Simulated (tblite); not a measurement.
Run report: Sn2Cl4, geometry relaxation

The run: geometry relaxation of Sn2Cl4 (Sn2(Cl)4). Method and program: GFN2-xTB geometry optimisation, gas phase (tblite 0.8.0).

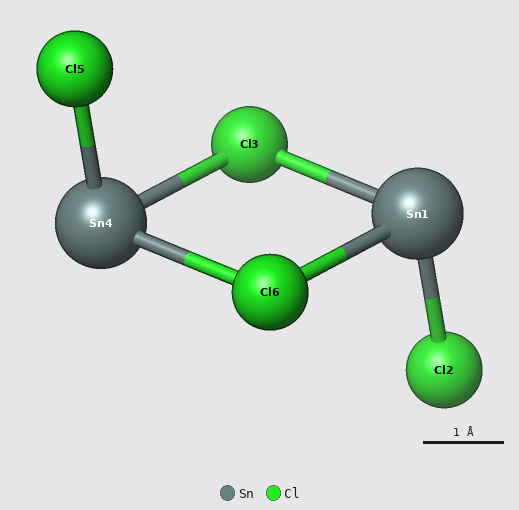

Fig. 1: The structure as given in the input (ball-and-stick view, seen at a tilt; atoms are numbered from 1 in the order of the input). Sticks mark near contacts.

Input:
```
{"job": {"kind": "relax", "xc": "GFN2-xTB", "basis": "xTB"}, "charge": 0, "multiplicity": 1}
Sn     0.123600     0.387600     1.952800
Cl    -2.080400    -0.192400     2.587000
Cl     0.542400    -1.602600     0.295600
Sn    -0.110400    -0.379600    -1.976100
Cl     2.065000     0.196900    -2.602500
Cl    -0.533900     1.594200    -0.300000
```

The first line tells a small driver script what to run in tblite; the rest is the geometry in Å.

Machine: 1 CPU thread, shared host.

Command:
```bash
OMP_NUM_THREADS=1 python <driver script> task.json out
```

What the program printed:
```
step      E/eV     max force
  0    -619.18901    0.195
  1    -619.19054    0.141
  2    -619.19277    0.076
  3    -619.19295    0.066
  4    -619.19360    0.032
  5    -619.19364    0.029
  6    -619.19380    0.027
  7    -619.19386    0.023
  8    -619.19390    0.011
  9    -619.19391    0.010
```

Trajectory as extended XYZ (Å, eV, eV/Å), 10 frames, from step=0 to step=9:
```
6
Properties=species:S:1:pos:R:3:forces:R:3 step=0 energy=-619.18901
Sn    0.1236    0.3876    1.9528   -0.1870  -0.0470  -0.0270
Cl   -2.0804   -0.1924    2.5870    0.1590   0.0300  -0.0230
Cl    0.5424   -1.6026    0.2956   -0.0430   0.0700  -0.0550
Sn   -0.1104   -0.3796   -1.9761   -0.0760  -0.0770   0.1340
Cl    2.0650    0.1969   -2.6025    0.1090   0.0430  -0.0480
Cl   -0.5339    1.5942   -0.3000    0.0380  -0.0190   0.0190
6
Properties=species:S:1:pos:R:3:forces:R:3 step=1 energy=-619.19054
Sn    0.1209    0.3869    1.9524   -0.1360  -0.0300  -0.0250
Cl   -2.0781   -0.1920    2.5867    0.1130   0.0180  -0.0120
Cl    0.5418   -1.6016    0.2948   -0.0410   0.0580  -0.0550
Sn   -0.1115   -0.3808   -1.9741   -0.0430  -0.0650   0.1160
Cl    2.0666    0.1975   -2.6032    0.0750   0.0330  -0.0380
Cl   -0.5334    1.5940   -0.2997    0.0320  -0.0150   0.0150
6
Properties=species:S:1:pos:R:3:forces:R:3 step=2 energy=-619.19277
Sn    0.1126    0.3851    1.9509    0.0210   0.0260  -0.0150
Cl   -2.0713   -0.1909    2.5860   -0.0300  -0.0210   0.0200
Cl    0.5393   -1.5981    0.2915   -0.0330   0.0180  -0.0470
Sn   -0.1141   -0.3847   -1.9672    0.0490  -0.0290   0.0500
Cl    2.0711    0.1995   -2.6056   -0.0210   0.0050  -0.0090
Cl   -0.5314    1.5931   -0.2988    0.0150   0.0010   0.0020
6
Properties=species:S:1:pos:R:3:forces:R:3 step=3 energy=-619.19295
Sn    0.1123    0.3853    1.9506    0.0220   0.0270  -0.0120
Cl   -2.0712   -0.1911    2.5862   -0.0310  -0.0210   0.0200
Cl    0.5386   -1.5976    0.2906   -0.0300   0.0120  -0.0410
Sn   -0.1136   -0.3854   -1.9659    0.0460  -0.0270   0.0390
Cl    2.0712    0.1997   -2.6059   -0.0210   0.0040  -0.0080
Cl   -0.5311    1.5930   -0.2987    0.0140   0.0040   0.0030
6
Properties=species:S:1:pos:R:3:forces:R:3 step=4 energy=-619.19360
Sn    0.1119    0.3878    1.9486   -0.0040   0.0220   0.0090
Cl   -2.0723   -0.1931    2.5881   -0.0040  -0.0110   0.0100
Cl    0.5344   -1.5949    0.2847   -0.0060  -0.0170   0.0010
Sn   -0.1094   -0.3899   -1.9589    0.0070  -0.0180  -0.0250
Cl    2.0705    0.2009   -2.6076   -0.0010   0.0050  -0.0060
Cl   -0.5288    1.5931   -0.2981    0.0080   0.0190   0.0110
6
Properties=species:S:1:pos:R:3:forces:R:3 step=5 energy=-619.19364
Sn    0.1120    0.3883    1.9487   -0.0110   0.0190   0.0080
Cl   -2.0725   -0.1933    2.5884    0.0020  -0.0090   0.0090
Cl    0.5341   -1.5951    0.2845   -0.0050  -0.0150   0.0020
Sn   -0.1090   -0.3903   -1.9591    0.0020  -0.0170  -0.0230
Cl    2.0703    0.2010   -2.6077    0.0030   0.0060  -0.0060
Cl   -0.5286    1.5934   -0.2979    0.0090   0.0170   0.0110
6
Properties=species:S:1:pos:R:3:forces:R:3 step=6 energy=-619.19380
Sn    0.1116    0.3909    1.9491   -0.0270   0.0040   0.0030
Cl   -2.0733   -0.1948    2.5898    0.0180  -0.0020   0.0040
Cl    0.5327   -1.5962    0.2835   -0.0040  -0.0060   0.0070
Sn   -0.1074   -0.3928   -1.9602   -0.0090  -0.0080  -0.0110
Cl    2.0700    0.2017   -2.6086    0.0120   0.0060  -0.0090
Cl   -0.5274    1.5952   -0.2968    0.0090   0.0050   0.0060
6
Properties=species:S:1:pos:R:3:forces:R:3 step=7 energy=-619.19386
Sn    0.1107    0.3925    1.9494   -0.0230  -0.0010  -0.0010
Cl   -2.0732   -0.1956    2.5907    0.0150  -0.0010   0.0040
Cl    0.5318   -1.5969    0.2830   -0.0030  -0.0010   0.0090
Sn   -0.1068   -0.3945   -1.9609   -0.0070   0.0010  -0.0040
Cl    2.0702    0.2023   -2.6093    0.0100   0.0040  -0.0080
Cl   -0.5265    1.5963   -0.2960    0.0080  -0.0020   0.0000
6
Properties=species:S:1:pos:R:3:forces:R:3 step=8 energy=-619.19390
Sn    0.1095    0.3934    1.9495   -0.0100  -0.0010  -0.0040
Cl   -2.0727   -0.1961    2.5913    0.0040  -0.0030   0.0060
Cl    0.5311   -1.5973    0.2828   -0.0030   0.0020   0.0080
Sn   -0.1066   -0.3956   -1.9614    0.0000   0.0080   0.0000
Cl    2.0706    0.2028   -2.6099    0.0030   0.0010  -0.0060
Cl   -0.5257    1.5969   -0.2954    0.0060  -0.0060  -0.0040
6
Properties=species:S:1:pos:R:3:forces:R:3 step=9 energy=-619.19391
Sn    0.1090    0.3935    1.9495   -0.0030   0.0000  -0.0030
Cl   -2.0724   -0.1963    2.5915   -0.0020  -0.0040   0.0070
Cl    0.5310   -1.5973    0.2829   -0.0040   0.0020   0.0070
Sn   -0.1066   -0.3957   -1.9614    0.0030   0.0080   0.0000
Cl    2.0708    0.2029   -2.6102    0.0000   0.0000  -0.0050
Cl   -0.5255    1.5969   -0.2954    0.0050  -0.0060  -0.0060
```

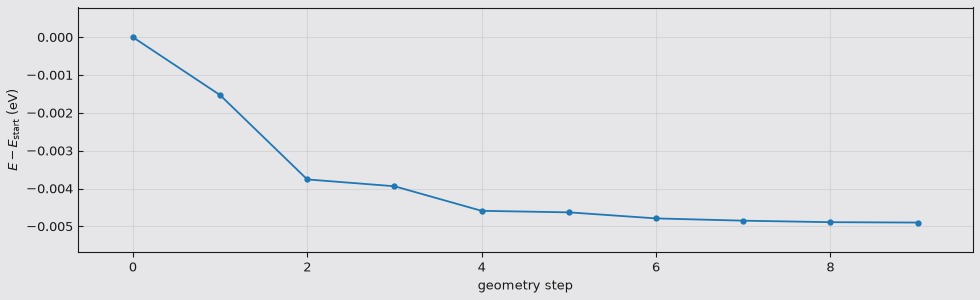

Fig. 2: Progress of the relaxation, step by step (steps are counted from 0).

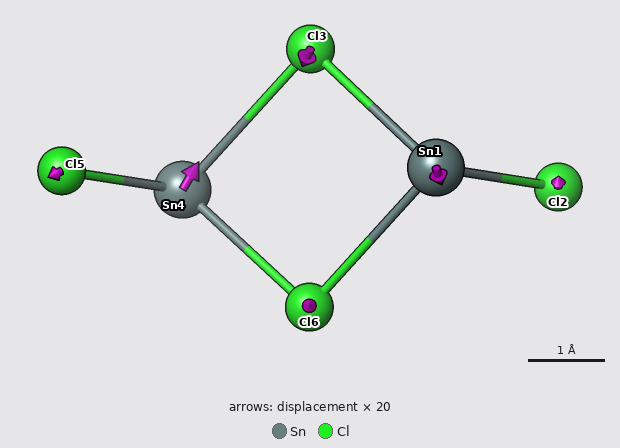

Fig. 3: The starting structure with the displacements as pink arrows, magnified 20 times (ball-and-stick view, seen at a tilt). The two geometries are laid on each other by the best rigid fit. After 9 geometry steps the energy has fallen by 0.005 eV. The largest force component goes from 0.19 to 0.008 eV/Å. The atom that moves furthest after the best rigid fit is Sn4 (0.022 Å). Largest moves by element: Sn 0.022 Å, Cl 0.018 Å. Among the contacts that change: Cl3–Sn4 2.661 → 2.624 Å, Sn1–Cl2 2.366 → 2.349 Å, Sn1–Cl6 2.639 → 2.625 Å, Sn4–Cl5 2.336 → 2.350 Å. (Atoms are counted from 1 in the order of the input.)

Key numbers:

```json
{"quantity": "outcome", "value": "converged"}
{"quantity": "total energy", "value": "−619.1939 eV"}
{"quantity": "peak memory", "value": "0.18 GiB"}
```

The GFN2-xTB geometry optimisation behind this (6 atoms in its input) took 0.12 s of wall time on one thread of Intel Xeon Platinum 8375C. The machine was shared with other jobs, which can slow a run.
